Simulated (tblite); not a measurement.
Geometry relaxation of TiCl2O (charge −1)

- system: TiCl2O, charge −1, multiplicity 2
- method: GFN2-xTB geometry optimisation, gas phase (tblite 0.8.0)

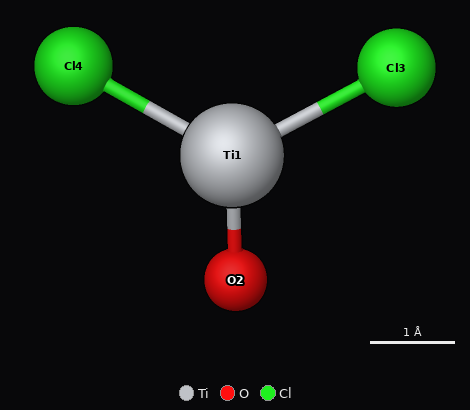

The structure as given in the input (ball-and-stick view, seen on its broad side; atoms are numbered from 1 in the order of the input). Sticks mark near contacts. Bond lengths as drawn: Cl–Ti 2.22 to 2.23 Å and O–Ti 1.58 Å.

Input:
```
{"job": {"kind": "relax", "xc": "GFN2-xTB", "basis": "xTB"}, "charge": -1, "multiplicity": 2}
Ti     0.144300     0.006100     0.278100
O      1.664700    -0.070100    -0.147400
Cl    -0.798700     1.972800    -0.184400
Cl    -0.969600    -1.889900    -0.038500
```

The first line tells a small driver script what to run in tblite; the rest is the geometry in Å.

Machine: 1 CPU thread, shared host.

Launched with:
```bash
OMP_NUM_THREADS=1 python <driver script> task.json out
```

The program's output:
```
step      E/eV     max force
  0    -411.22433    1.387
  1    -411.24892    0.522
  2    -411.25561    0.493
  3    -411.28371    0.366
  4    -411.28771    0.306
  5    -411.30892    0.430
  6    -411.32487    0.274
  7    -411.32671    0.182
  8    -411.32755    0.085
  9    -411.32769    0.010
 10    -411.32771    0.010
 11    -411.32771    0.008
```

Trajectory as extended XYZ (Å, eV, eV/Å), 12 frames, from step=0 to step=11:
```
4
Properties=species:S:1:pos:R:3:forces:R:3 step=0 energy=-411.22433
Ti    0.1443    0.0061    0.2781   -1.3630   0.1110  -0.2300
O     1.6647   -0.0701   -0.1474    1.1190  -0.0610  -0.1320
Cl   -0.7987    1.9728   -0.1844    0.1180  -0.3200   0.1980
Cl   -0.9696   -1.8899   -0.0385    0.1260   0.2700   0.1640
4
Properties=species:S:1:pos:R:3:forces:R:3 step=1 energy=-411.24892
Ti    0.1248    0.0077    0.2748    0.0250   0.0310  -0.5200
O     1.6807   -0.0710   -0.1492   -0.1490   0.0040   0.2100
Cl   -0.7970    1.9682   -0.1816    0.0600  -0.2150   0.1670
Cl   -0.9678   -1.8860   -0.0362    0.0640   0.1800   0.1430
4
Properties=species:S:1:pos:R:3:forces:R:3 step=2 energy=-411.25561
Ti    0.1224    0.0084    0.2667    0.0680   0.0130  -0.4880
O     1.6808   -0.0711   -0.1464   -0.1470   0.0050   0.2030
Cl   -0.7959    1.9644   -0.1788    0.0360  -0.1640   0.1510
Cl   -0.9666   -1.8828   -0.0338    0.0430   0.1460   0.1340
4
Properties=species:S:1:pos:R:3:forces:R:3 step=3 energy=-411.28371
Ti    0.1077    0.0122    0.1972    0.2590  -0.1310  -0.2230
O     1.6804   -0.0714   -0.1215    0.0300   0.0070   0.1160
Cl   -0.7889    1.9365   -0.1550   -0.1610   0.2700   0.0380
Cl   -0.9585   -1.8584   -0.0130   -0.1270  -0.1470   0.0690
4
Properties=species:S:1:pos:R:3:forces:R:3 step=4 energy=-411.28771
Ti    0.1092    0.0108    0.1857    0.1310  -0.0970  -0.1830
O     1.6812   -0.0714   -0.1169    0.1570  -0.0010   0.0830
Cl   -0.7903    1.9369   -0.1515   -0.1550   0.2610   0.0360
Cl   -0.9593   -1.8575   -0.0095   -0.1330  -0.1620   0.0640
4
Properties=species:S:1:pos:R:3:forces:R:3 step=5 energy=-411.30892
Ti    0.1156    0.0013    0.1069   -0.2000   0.1100  -0.0730
O     1.6964   -0.0716   -0.0862    0.4290  -0.0240   0.0090
Cl   -0.8031    1.9455   -0.1279   -0.0830   0.1340   0.0300
Cl   -0.9682   -1.8563    0.0150   -0.1460  -0.2200   0.0340
4
Properties=species:S:1:pos:R:3:forces:R:3 step=6 energy=-411.32487
Ti    0.1202   -0.0080   -0.0045    0.1330   0.2380  -0.0270
O     1.7238   -0.0723   -0.0431   -0.0330  -0.0100   0.0090
Cl   -0.8209    1.9569   -0.0943    0.0110  -0.0280   0.0070
Cl   -0.9824   -1.8578    0.0497   -0.1110  -0.1990   0.0120
4
Properties=species:S:1:pos:R:3:forces:R:3 step=7 energy=-411.32671
Ti    0.1244   -0.0064   -0.0228    0.0580   0.1720  -0.0080
O     1.7285   -0.0726   -0.0360   -0.0410  -0.0060   0.0010
Cl   -0.8247    1.9604   -0.0890    0.0340  -0.0640   0.0020
Cl   -0.9874   -1.8625    0.0555   -0.0510  -0.1020   0.0040
4
Properties=species:S:1:pos:R:3:forces:R:3 step=8 energy=-411.32755
Ti    0.1264   -0.0019   -0.0213   -0.0620   0.0580  -0.0040
O     1.7280   -0.0728   -0.0366    0.0450  -0.0020   0.0010
Cl   -0.8243    1.9600   -0.0895    0.0230  -0.0340   0.0020
Cl   -0.9894   -1.8665    0.0551   -0.0060  -0.0220   0.0020
4
Properties=species:S:1:pos:R:3:forces:R:3 step=9 energy=-411.32769
Ti    0.1259    0.0001   -0.0257   -0.0100   0.0020   0.0020
O     1.7287   -0.0728   -0.0349   -0.0040   0.0040  -0.0010
Cl   -0.8239    1.9586   -0.0881    0.0100  -0.0030  -0.0010
Cl   -0.9900   -1.8670    0.0565    0.0040  -0.0030   0.0000
4
Properties=species:S:1:pos:R:3:forces:R:3 step=10 energy=-411.32771
Ti    0.1255    0.0004   -0.0234   -0.0100  -0.0030   0.0000
O     1.7281   -0.0728   -0.0358    0.0030   0.0040   0.0000
Cl   -0.8233    1.9582   -0.0888    0.0060   0.0050   0.0000
Cl   -0.9896   -1.8669    0.0558    0.0020  -0.0060   0.0000
4
Properties=species:S:1:pos:R:3:forces:R:3 step=11 energy=-411.32771
Ti    0.1253    0.0004   -0.0230   -0.0060  -0.0030  -0.0010
O     1.7280   -0.0727   -0.0360    0.0010   0.0040   0.0000
Cl   -0.8231    1.9582   -0.0889    0.0050   0.0060   0.0000
Cl   -0.9895   -1.8670    0.0556    0.0010  -0.0070   0.0010
```

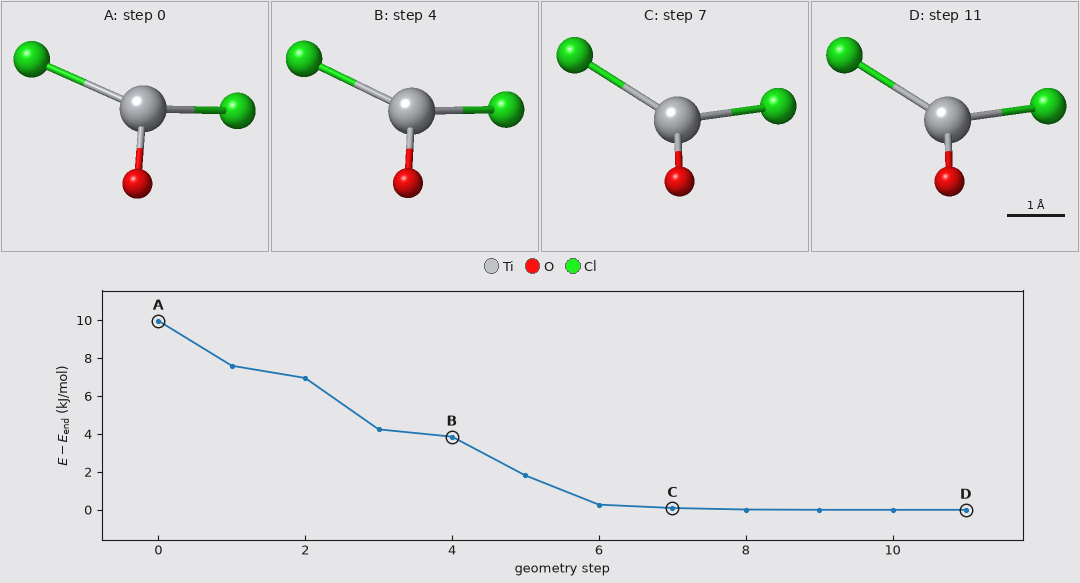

Frames of the relaxation (ball-and-stick view, seen at a tilt) above the curves, on which the letters mark them (steps are counted from 0).

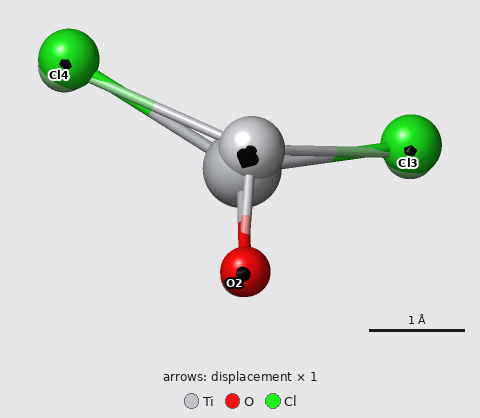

Start (faint) and end (solid) with the displacements as black arrows, at true length (ball-and-stick view, seen at a tilt). The two geometries are laid on each other by the best rigid fit. The largest move after the best rigid fit is that of Ti1, 0.30 Å. By element the largest moves are Ti 0.30 Å, O 0.13 Å, Cl 0.10 Å. Among the contacts that change: Ti1–Cl3 2.230 → 2.176 Å, Ti1–Cl4 2.222 → 2.176 Å, Ti1–O2 1.581 → 1.604 Å. Among the angles that change: O2–Ti1–Cl3 113.2° → 118.4°, O2–Ti1–Cl4 113.8° → 118.2°, Cl3–Ti1–Cl4 120.7° → 123.4°. After 11 geometry steps the energy has fallen by 9.97 kJ/mol. Largest force component: 1.4 eV/Å at the start, 0.007 eV/Å at the end. (Atoms are counted from 1 in the order of the input.)

Results in brief:

```csv
quantity,value
outcome,converged
total energy,−411.3277 eV
peak memory,0.43 GiB
```

Run time: the GFN2-xTB geometry optimisation behind this (4 atoms in its input) took 0.04 s on one thread of Arm Neoverse V2. The machine was shared, so the time is rough.
